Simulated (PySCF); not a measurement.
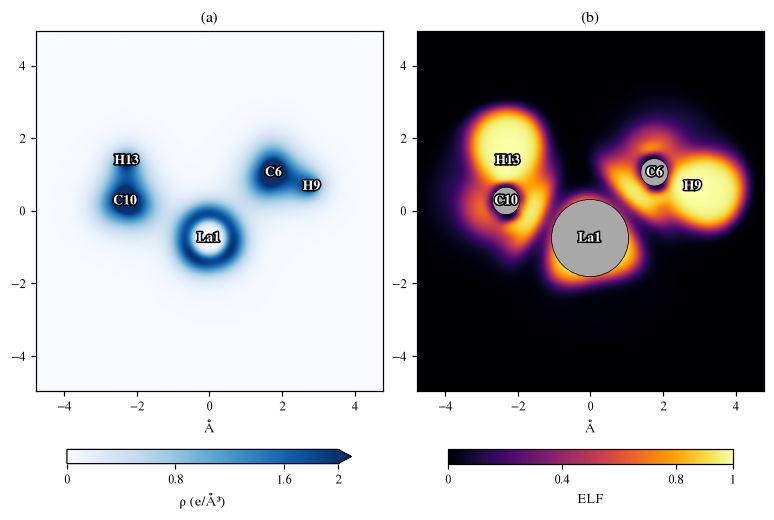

Figure. C₃H₁₂LaN. (a) electron density; (b) ELF on the plane of atoms La1, C6 and H9. Grey discs cover the atomic cores in the ELF map.

Core potentials replace the inner electrons of La.

These are results of PySCF 2.14.0, RKS PBE0, La def2-SVP with ECP46, C def2-SVP, H def2-SVP, N def2-SVP; non-relativistic Hamiltonian with scalar-relativistic core potentials where named; density fitting, not measurements.

```xyz
17

La    0.0489   -0.0489    0.0443
C     1.4895    1.4524    1.4899
H     2.1670    2.1127    0.9112
H     0.9106    2.1118    2.1680
H     2.1480    0.8490    2.1477
C    -1.4524   -1.4895    1.4899
H    -2.1127   -2.1670    0.9112
H    -0.8490   -2.1480    2.1477
H    -2.1118   -0.9106    2.1680
C     1.4924   -1.4924   -1.4450
H     1.3257   -1.3257   -2.5300
H     2.5739   -1.3189   -1.2726
H     1.3189   -2.5739   -1.2726
N    -1.5427    1.5427   -1.5453
H    -2.1572    2.1572   -1.0076
H    -1.0062    2.1580   -2.1600
H    -2.1580    1.0062   -2.1600
```

Interpret the plot.

- Atoms in the plane: La, C and H.
- C–La (2.53 Å): the density is about 0.47 e/Å³ at the midpoint; the ELF peaks at about 0.95 in the valence shell of C, 0.8 Å from its nucleus, and is about 0.35 at the midpoint.
- C–H (1.11 Å): ρ at the midpoint is about 1.8 e/Å³; the ELF climbs to about 1 towards the hydrogen, as it does in any bond to H; an ordinary covalent bond to hydrogen.

Timing: the PySCF run behind this (17 atoms in its input) took 6.7 s (wall time) on 4 threads of Arm Neoverse V1. The host was shared with other jobs, which can slow a run.
